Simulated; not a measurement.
## One crystal, many levels of theory: SnS2 (1T monolayer)

Aim: the gap of SnS2 (1T monolayer) at several levels of theory on one structure, with the time that each takes.

Main program and level: unnamed code; density functionals, hybrids and G0W0, plane waves, PAW.

### 1. Set-up

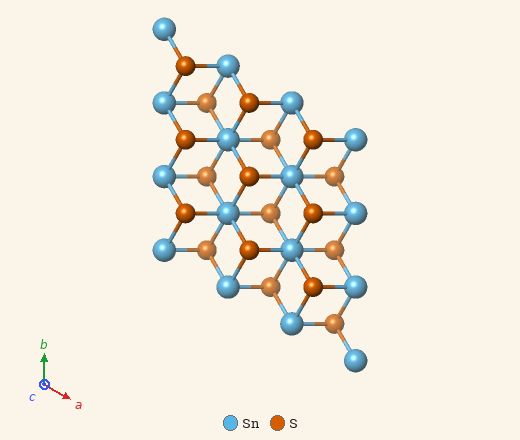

The cell as given, from above (tin blue, sulfur orange). 3×3×1 cells are drawn. Some periodic images of atoms are drawn too.

The cell holds 3 atoms: 1 Sn and 2 S. Cell: a = 3.667 Å, b = 3.667 Å, c = 29.100 Å, α = 90.0°, β = 90.0°, γ = 120.0°. Vacuum lies along c.

The structure was relaxed with PBE-D3(BJ). At the settings of the band run the largest force is still 0.07 eV/Å. The runs that relaxed it are not among those shown. The Coulomb interaction is cut off across the vacuum.

### 2. PBE on the 6×6×1 mesh

The cheap functional maps the bands first; the places of the edges decide which points the dearer methods must see.

This step: DFT, PBE, plane waves, PAW; PAW set soft_1.

Contents of input.yaml:

```yaml
crystal:
  lattice:
    - [3.6665370503, 0.0, 0.0]
    - [-1.8332685251, 3.1753142295, 0.0]
    - [0.0, 0.0, 29.1]
  atoms:
    - { symbol: Sn, position: [0.0, 0.0, 0.5] }
    - { symbol: S, position: [0.3333333333, 0.6666666667, 0.5509605656] }
    - { symbol: S, position: [0.6666666667, 0.3333333333, 0.4490394344] }
  periodic: [true, true, false]
kpoints:
  mp_grid: { grid: [6, 6, 1] }
  band_path:
    path:
      - [0, 0, 0]
      - [0.5, 0, 0]
      - [0.3333333333333, 0.3333333333333, 0]
      - [0, 0, 0]
    npoints: 10
hamiltonian:
  xc: pbe
  pseudopotentials: { kind: paw, paw: { folder: soft_1 } }
scf:
  occupations: { method: fermi_dirac, width: 0.02 }
  n_extra_bands: 5
output:
  eigenvalues: true
  forces: true
  stress: true
  write_density: true
  write_potential: true
  elf: true
  volumetric_format: npy
```

Run with:

```sh
dft run input.yaml --threads 3 --pin off --max-ram 92160MiB --backend cuda --events-out ev --progress --plain --runs-dir out --devices 1 --max-vram 13GiB
```

Numbers of over 12 decimals in the logs are rounded to 6 here.

The log of the run:

```text
scf.n_extra_bands = 5 over 13 filled bands (N_el = 26.0): the run solves 18 bands
GPUs: using 1 of 1 available (devices: 1).
Engine: dft, x86_64-unknown-linux-gnu
Pseudopotentials: kind: paw
Pseudopotential: Sn, paw, valence charge 14, recommended cutoff 420 eV (normal), soft_1/Sn.paw
Pseudopotential: S, paw, valence charge 6, recommended cutoff 420 eV (normal), soft_1/S.paw
Functional definition: PBE
  parameter kappa = 0.804
  parameter beta = 0.066725
  exchange = pbe_x(kappa = kappa, mu = beta*pi^2/3)
  correlation = pbe_c(beta = beta)
device memory: the entry about to start is reckoned to put 3.1 GiB on a device that reports 36.3 GiB free (of which the cap on the GPU budget leaves the run 13.0 GiB)
GPU FFT provider: cuFFT
GPU libraries: cuBLAS 13.8.2, cuFFT 12.4.0, cuSOLVER 12.3.4
Crystal: 3 atoms, lattice volume = 338.794 Å³
Basis set: ecut = 420 eV, 6577 PW (Γ), exchange–correlation on 50×50×400 points (8 copies of the dense FFT grid, shifted against one another)
Bands: 18, of which v1, the nominal top of the filled ones, is band 13 counted from 1 (12 counted from 0)
Symmetry: 12 space group operations
Space group: P-3m1 (ITA 164), of the structure as read, at distance tolerance 7.0e-5 Å
k-points: 7 of 36
Non-local potential: Sn, projectors of the file, l = 0: 2, l = 1: 2, l = 2: 2, l = 3: 1
Non-local potential: S, projectors of the file, l = 0: 2, l = 1: 2, l = 2: 1
PAW form: soft (Blöchl's): semilocal exchange-correlation on the pseudo side does not see the compensation charge
PAW one-centre angular grid: Sn, 590 points (default); XC on 64 Gauss nodes
PAW one-centre angular grid: S, 110 points (default); XC on 64 Gauss nodes
Initial density: superposition of atomic densities (neutral atoms: chi_scale 0, normalization atom)
Initial wavefunctions: pseudopotential atomic-orbital guess
GPU buffer pool allocated for 125000 grid points (all kernels)
GPU transforms: local potential and band sums: pruned to the plane-wave sphere, on 25×25×200
Functional: x = pbe(κ = 0.804, μ = 0.219515), c = pbe(β = 0.066725)
SCF iter   1: F=—  HF=-7830.067152 eV  |F-HF|=—  |Δ(HF+E_count)|=         —  Δρ=1.83e-2  dr2=1.80e0  ethr=3.10e-3  ⟨swp⟩=16.4  Hψ=1367  notcnv=0
preconditioner: auto → none  [insulator: Δε(μ)=2.060 eV  Ē_g=16.016 eV  σ=0.020 eV  W_gap=1.00  n_scr=16 (ndim 8)  ℏωp=10.3 eV  f_vac=0.760  D(μ)=0.00/eV (n_scr^D=0)  ε∞_Penn≈1.4]
SCF iter   2: F=—  HF=-7829.625670 eV  |F-HF|=—  |Δ(HF+E_count)|=   4.41e-1  Δρ=8.55e-3  dr2=3.87e-1  ethr=3.10e-3  ⟨swp⟩=4.9  Hψ=407  notcnv=0  defer=7
SCF iter   3: F=—  HF=-7829.548826 eV  |F-HF|=—  |Δ(HF+E_count)|=   7.68e-2  Δρ=4.37e-3  dr2=6.54e-2  ethr=1.49e-3  ⟨swp⟩=4.3  Hψ=276  notcnv=0  defer=7
SCF iter   4: F=—  HF=-7829.542912 eV  |F-HF|=—  |Δ(HF+E_count)|=   5.91e-3  Δρ=1.79e-3  dr2=7.50e-3  ethr=2.52e-4  ⟨swp⟩=3.9  Hψ=292  notcnv=0  defer=7
SCF iter   5: F=—  HF=-7829.543066 eV  |F-HF|=—  |Δ(HF+E_count)|=   1.54e-4  Δρ=3.29e-4  dr2=2.52e-4  ethr=2.89e-5  ⟨swp⟩=3.9  Hψ=241  notcnv=0  defer=7
SCF iter   6: F=—  HF=-7829.543145 eV  |F-HF|=—  |Δ(HF+E_count)|=   7.84e-5  Δρ=5.62e-5  dr2=8.03e-6  ethr=9.70e-7  ⟨swp⟩=2.6  Hψ=240  notcnv=0  defer=7
SCF iter   7: F=—  HF=-7829.543230 eV  |F-HF|=—  |Δ(HF+E_count)|=   8.57e-5  Δρ=2.67e-5  dr2=2.01e-6  ethr=3.09e-8  ⟨swp⟩=3.1  Hψ=298  notcnv=0  defer=7
SCF iter   8: F=—  HF=-7829.543229 eV  |F-HF|=—  |Δ(HF+E_count)|=   9.28e-7  Δρ=1.00e-5  dr2=2.37e-7  ethr=7.73e-9  ⟨swp⟩=2.1  Hψ=213  notcnv=0  defer=7
SCF iter   9: F=-7829.543229 eV  HF=-7829.543229 eV  |F-HF|=1.13e-8  |Δ(HF+E_count)|=   1.48e-7  Δρ=1.84e-6  dr2=1.18e-8  ethr=3.85e-10  ⟨swp⟩=27.0  Hψ=1583  notcnv=0
SCF 1 converged in 9 iterations: F = -7829.543229 eV  dr2 = 1.18e-8
[...]
device memory: the entry about to start is reckoned to put 1.9 GiB on a device that reports 36.2 GiB free (of which the cap on the GPU budget leaves the run 13.0 GiB)
NSCF: frozen V_eff on 31 k-points, pencils in batches of 32, up to order 80
SCF converged after 9 iterations
Free energy (F): -7829.543229 eV
Harris-Foulkes:  -7829.543229 eV  (|F-HF|=1.13e-8)
Internal energy: -7829.543229 eV  (E = F + TS)
E sigma→0 (E₀):  -7829.543229 eV
Fermi energy:    -5.975205 eV
--- Per-component energies (eV) ---
  E_band       = -458.769970
  E_kinetic    = 378.613472
  E_local      = -32661.793374  (includes V_loc(G=0)·N_el)
  E_nonlocal   = 214.308076
  E_hartree    = 16100.178919
  E_xc         = -302.105585
  E_vxc        = -243.762994  (∫ρ·V_xc dr)
  E_paw        = -5589.121943  (= ΣΔE_a)
  E_vpaw       = -346.504164  (= ΣTr[D̂ρ^β])
  E_aug_tail   = 0.000294  (compensation charges beyond the density's cutoff)
  E_ewald      = 14030.376912
  E_smearing   = -0.000000  (= −TS)
  E_closure    = 0.000000  (closes the sum)
  Σ components = -7829.543229   (vs F -7829.543229, Δ=0.00e0)
--- Forces (eV/Å), atoms counted from 1 ---
  atom   1  Sn     0.00000000     0.00000000     0.00000000
  atom   2  S     -0.00000000     0.00000000     0.07439745
  atom   3  S      0.00000000    -0.00000000    -0.07439745
  max |Σ_I F_I| component: 9.25e-18 eV/Å
--- 2D stress c σ (N/m, compression-positive) ---
        1.025013      -0.000000       0.000000
        0.000000       1.025013       0.000000
        0.000000       0.000000       0.000000
  P = ½ c Tr σ = 1.0250 N/m
--- Band table (eV; the first three rows and the last of 7) ---
  k-point 0: bands = [... 9 lower, -7.2344, -7.2344, -6.8573, -6.8573, -4.3410, -2.9108, -1.3066, -1.3066, ... 1 higher]
  k-point 1: bands = [... 9 lower, -7.8802, -7.8319, -7.4902, -6.7703, -3.8201, -2.0745, -1.1092 (-1.1092°), -0.7317, ... 1 higher]
  k-point 2: bands = [... 9 lower, -8.7780, -8.6638, -7.2880, -6.9260, -4.6829, -1.8232, -0.5615, -0.1577, ... 1 higher]
  k-point 6: bands = [... 9 lower, -10.2947, -9.8863, -7.4117, -7.4117, -4.1042, -0.6363, -0.6363, 0.7779, ... 1 higher]
  ° read free of the cell's end (the report's vacuum.weakly_bound_levels)
```

It took 9.3 s on 1 × NVIDIA H100 80GB HBM3 (shared by 6 runs) with 3 threads of AMD EPYC 7R13 (Zen 3), shared host; peak memory 1 GiB; 13 s of CPU time.

This step gave:

* filled bands: 13
* gap: 1.572 eV
* valence top at: k = (0.150, 0.000, 0.000)
* conduction bottom at: M
* least direct gap: 1.831 eV
* cell height: 29.10 Å
* thickness between outer atoms: 2.966 Å
* ionisation potential (top face): 6.766 eV
* electron affinity (top face): 5.194 eV

The gap is indirect, with the least direct gap 0.26 eV higher.

### 3. PBE+SOC on the 6×6×1 mesh

Spin-orbit coupling can split or shift the edges; a non-collinear run measures by how much.

This step: DFT, PBE with spin-orbit coupling, plane waves, PAW; PAW set soft_1.

Contents of input.yaml:

```yaml
crystal:
  lattice:
    - [3.6665370503, 0.0, 0.0]
    - [-1.8332685251, 3.1753142295, 0.0]
    - [0.0, 0.0, 29.1]
  atoms:
    - { symbol: Sn, position: [0.0, 0.0, 0.5] }
    - { symbol: S, position: [0.3333333333, 0.6666666667, 0.5509605656] }
    - { symbol: S, position: [0.6666666667, 0.3333333333, 0.4490394344] }
  periodic: [true, true, false]
kpoints:
  mp_grid: { grid: [6, 6, 1] }
  band_path:
    path:
      - [0.0, 0.0, 0.0]
      - [0.5, 0.0, 0.0]
      - [0.3333333333, 0.3333333333, 0.0]
      - [0.15, 0.0, 0.0]
    npoints: 1
hamiltonian:
  xc: pbe
  pseudopotentials: { kind: paw_fr, paw: { folder: soft_1 } }
scf:
  occupations: { method: fixed }
  n_extra_bands: 10
magnetization:
  noncollinear: true
  spin_orbit: true
output:
  eigenvalues: true
  forces: true
  stress: true
```

The log of the run:

```text
[...]
GPUs: using 1 of 1 available (devices: 1).
[...]
non-collinear run that drives no moment, with spin-orbit: no starting moment large enough to seed its density (crystal.atoms[].spin), no starting occupations that ask for one, no magnetisation constraint and no magnetic field, so the semilocal B_xc is pinned to zero
[...]
GPU FFT provider: cuFFT
GPU libraries: cuBLAS 13.8.2, cuFFT 12.4.0, cuSOLVER 12.3.4
Crystal: 3 atoms, lattice volume = 338.794 Å³
Basis set: ecut = 420 eV, 6577 PW (Γ), exchange–correlation on 50×50×400 points (8 copies of the dense FFT grid, shifted against one another)
Bands: 36, of which v1, the nominal top of the filled ones, is band 26 counted from 1 (25 counted from 0)
Symmetry: 12 space group operations + 12 with time reversal
[...]
k-points: 7 of 36
[...]
--- Forces (eV/Å), atoms counted from 1 ---
  atom   1  Sn    -0.00000000     0.00000000     0.00000000
  atom   2  S     -0.00000000     0.00000000     0.07074447
  atom   3  S      0.00000000    -0.00000000    -0.07074447
  max |Σ_I F_I| component: 2.78e-17 eV/Å
--- 2D stress c σ (N/m, compression-positive) ---
        1.005103      -0.000000       0.000000
        0.000000       1.005103       0.000000
        0.000000       0.000000       0.000000
  P = ½ c Tr σ = 1.0051 N/m
--- Band table (eV; the first three rows and the last of 7) ---
  k-point 0: bands = [... 22 lower, -6.8789, -6.8789, -6.8327, -6.8327, -4.3358, -4.3358, -2.9497, -2.9497, ... 6 higher]
  k-point 1: bands = [... 22 lower, -7.4856, -7.4856, -6.7680, -6.7680, -3.8177, -3.8177, -2.1183, -2.1183, ... 6 higher]
  k-point 2: bands = [... 22 lower, -7.2883, -7.2883, -6.9233, -6.9233, -4.6797, -4.6797, -1.8446, -1.8446, ... 6 higher]
  k-point 6: bands = [... 22 lower, -7.4162, -7.4162, -7.4055, -7.4055, -4.1000, -4.1000, -0.7568, -0.7568, ... 6 higher]
  ° read free of the cell's end (the report's vacuum.weakly_bound_levels)
[key lines of the parts left out:]
SCF converged after 8 iterations
Magnetization: |M| = 0.0000 μB,  M = (+0.0000, +0.0000, +0.0000) μB
Free energy (F): -7831.690045 eV
Fermi energy:    -6.767970 eV
```

It took 11 s on 1 × NVIDIA H100 80GB HBM3 (shared by 6 runs) with 3 threads; peak memory 0.99 GiB; 7.8 s of CPU time.

This step gave:

| Quantity | Value |
| --- | --- |
| gap | 1.575 eV |
| valence top at | k = (0.150, 0.000, 0.000) |
| conduction bottom at | M |
| least direct gap | 1.833 eV |
| cell height | 29.10 Å |
| thickness between outer atoms | 2.966 Å |
| ionisation potential (top face) | 6.763 eV |
| electron affinity (top face) | 5.189 eV |

The gap is that of PBE.

### 4. HSE06 on the 6×6×1 mesh

The screened hybrid is the usual rung above semilocal functionals: a quarter of exact exchange, cut off beyond a few ångström.

This step: DFT, HSE06, plane waves, PAW; PAW set soft_1.

input.yaml, the sections that differ from step 3:

```yaml
hamiltonian:
  xc: hse06
  pseudopotentials: { kind: paw, paw: { folder: soft_1 } }
scf:
  occupations: { method: fixed }
  n_extra_bands: 5
output:
  eigenvalues: true
# crystal, kpoints: as in step 3
# magnetization: removed
```

The log of the run:

```text
[...]
GPUs: using 1 of 1 available (devices: 1).
[...]
davidson cushion auto → on  (no smearing: the cushion is to keep the highest requested band from converging to the state above it; pin scf.eigensolver.cushion to override)
[...]
GPU FFT provider: cuFFT
GPU libraries: cuBLAS 13.8.2, cuFFT 12.4.0, cuSOLVER 12.3.4
Crystal: 3 atoms, lattice volume = 338.794 Å³
Basis set: ecut = 420 eV, 6577 PW (Γ)
[...]
k-point 0: bands = [... 9 lower, -7.9230, -7.9230, -7.4893, -7.4893, -4.0523, -2.6133, -0.8663, -0.8663, ... 1 higher]
  k-point 1: bands = [... 9 lower, -8.6238, -8.5444, -8.2439, -7.3948, -3.5036, -1.7225, -0.7153, -0.2333, ... 1 higher]
  k-point 2: bands = [... 9 lower, -9.6318, -9.4819, -8.0297, -7.5677, -4.4461, -1.4522, -0.1910, 0.3969, ... 1 higher]
  k-point 6: bands = [... 9 lower, -11.2777, -10.8180, -8.1412, -8.1412, -3.7970, -0.1801, -0.1801, 1.4286, ... 1 higher]
  the weakly bound empty levels are not read free of the cell's end (exact_exchange)
[key lines of the parts left out:]
Free energy (F): -7834.751897 eV
Fermi energy:    -7.394788 eV
```

Run time: 24 s. Hardware: 1 × NVIDIA H100 80GB HBM3 (shared by 6 runs) with 3 threads; peak memory 1.2 GiB; 24 s of CPU time.

Numbers from this step:

```yaml
gap: 2.392 eV
valence_top_at: k = (0.150, 0.000, 0.000)
conduction_bottom_at: M
least_direct_gap: 2.681 eV
ionisation_potential_top_face: 7.390 eV
electron_affinity_top_face: 4.998 eV
```

The gap stands +0.82 eV against PBE.

### 5. G0W0@PBE, 6×6×1 mesh, 450 empty bands, screening to 70 eV, PAW set soft_1 files

G0W0 replaces the xc potential by the self-energy, built once from these orbitals. Only a window of levels is corrected, while the sums run over the empty bands that the input names. This step takes PAW set soft_1 files.

This step: G0W0 on PBE, plane waves, PAW; PAW set soft_1.

Contents of input.yaml:

```yaml
crystal:
  lattice:
    - [3.6665370503, 0.0, 0.0]
    - [-1.8332685251, 3.1753142295, 0.0]
    - [0.0, 0.0, 29.1]
  atoms:
    - { symbol: Sn, position: [0.0, 0.0, 0.5] }
    - { symbol: S, position: [0.3333333333, 0.6666666667, 0.5509605656] }
    - { symbol: S, position: [0.6666666667, 0.3333333333, 0.4490394344] }
  periodic: [true, true, false]
kpoints:
  mp_grid: { grid: [6, 6, 1] }
hamiltonian:
  xc: pbe
  pseudopotentials: { kind: paw, paw: { folder: soft_1 } }
scf:
  occupations: { method: fixed }
  convergence: { dr2_threshold: 1.0e-10 }
gw:
  n_empty_bands: 450
  ecut_chi: 70.0
  qp_bands: [v2, c2]
  qp_kpoints: band_edges
  screening: { model: contour_deformation }
```

The log of the run:

```text
GPUs: using 1 of 1 available (devices: 1).
[...]
GPU FFT provider: cuFFT
GPU libraries: cuBLAS 13.8.2, cuFFT 12.4.0, cuSOLVER 12.3.4
Crystal: 3 atoms, lattice volume = 338.794 Å³
Basis set: ecut = 420 eV, 6577 PW (Γ)
Bands: 17, of which v1, the nominal top of the filled ones, is band 13 counted from 1 (12 counted from 0)
[... 1 set-up line as in the run before ...]
[...]
k-points: 7 of 36
[...]
1    15     -2.0745    -7.8058    -3.7603   -12.2593  0.7752    -1.3723    -1.3813  root
[...]
6    12     -7.4118   -17.7225     2.2853   -14.7857  0.7179    -8.0775    -8.0633  root
     6    13     -7.4118   -17.7225     2.2853   -14.7857  0.7179    -8.0775    -8.0633  root
     6    14     -4.1043   -11.1423    -3.2148   -15.2340  0.7501    -3.2086    -3.2273  root
     6    15     -0.6364    -7.7876    -4.0478   -12.6443  0.7710     0.1932     0.1725  root
[key lines of the parts left out:]
SCF converged after 11 iterations
Free energy (F): -7829.543262 eV
Fermi energy:    -6.770367 eV
```

Elapsed: 23 s, on 1 × NVIDIA H100 80GB HBM3 (shared by 6 runs) with 3 threads; peak memory 1.8 GiB.

Numbers from this step:

| Property | Result |
| --- | --- |
| bands summed | 463 |
| plane waves in the screening matrix | 477 |
| G0W0 gap on the mesh | 2.857 eV |
| k of the valence top | 0, 0.1667, 0 |
| k of the conduction bottom | 0, -0.5, 0 |
| starting gap on the mesh | 1.576 eV |
| least direct G0W0 gap on the computed points | 3.149 eV |

The gap on the mesh goes from 1.58 eV to 2.86 eV, a correction of +1.28 eV. Between the two edge states, bare exchange in place of the xc potential would open the gap by 5.99 eV, and correlation takes back 4.71 eV.

### 6. The ladder

Times are wall times on 1 × NVIDIA H100 80GB HBM3 (shared by 6 runs) with 3 threads of AMD EPYC 7R13 (Zen 3), shared host, good to a factor of about two. G0W0 rows are gaps on the mesh, lowered by the amount that the mesh misses the start's edges, a rough step that assumes the same correction there, and left as they are where G0W0 moved an edge. Each GW time includes its own self-consistent start, and the row with a band path holds that path's cost.

| level | mesh | empty bands, cutoff | gap (eV) | least direct gap (eV) | time |
| --- | --- | --- | --- | --- | --- |
| PBE | 6×6×1 | - | 1.57 | 1.83 | 9.3 s |
| PBE+SOC | 6×6×1 | - | 1.57 | 1.83 | 11 s |
| HSE06 | 6×6×1 | - | 2.39 | 2.68 | 24 s |
| G0W0@PBE | 6×6×1 | 450, 70 eV | 2.85 | - | 23 s |

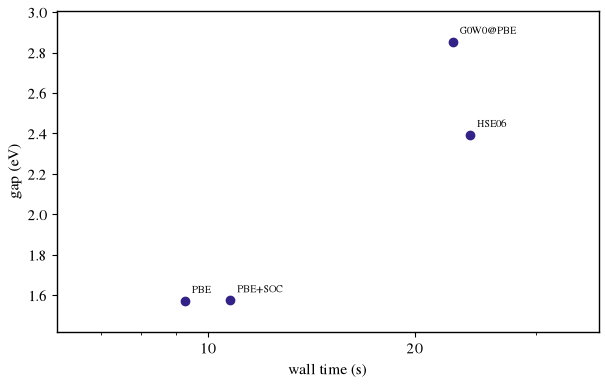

Gap against wall time for each level.

### 7. Results

| Property | Result |
| --- | --- |
| PBE | 1.57 eV |
| PBE+SOC | 1.57 eV |
| HSE06 | 2.39 eV |
| G0W0@PBE | 2.85 eV (463 bands) |
| how G0W0 is read | gap on the mesh, lowered by the amount that the mesh misses the start's edges, a rough step that assumes the same correction there |
| known limits | not at the basis limit; coarse mesh for a sheet; no spin-orbit coupling |

What this shows: No functional comes within 0.25 eV of G0W0@PBE. Of the functionals, HSE06 lies nearest G0W0@PBE (−0.46 eV). Spin-orbit coupling changes the PBE gap by +0.003 eV; only rows marked SOC hold it. Bands and cutoff are finite, so the gap is not at the basis limit. The miss can reach some tenths of an eV and take either sign; the mesh is an error of its own. The mesh in the plane is coarse for a sheet; gap and any exciton binding can still move on denser ones.

[Paths, hosts, dates, memory and timing lines, banners, echoed tables and standing remarks are left out of the program output.]

[Logs are printed without paths, hosts, clocks, repeated set-up lines and the standing remarks that a program may print on its own settings, such as how far it seeks lower states.]

[Runs of the session that timed out or met a known fault of the program may be left out.]

[Cells called generated may have been cut or substituted from an entry of the Crystallography Open Database or the Materials Project.]

[Hosts, paths, dates, database ids (printed as entryN), source tags and the programs' standing remarks are cut or masked in the printed files.]
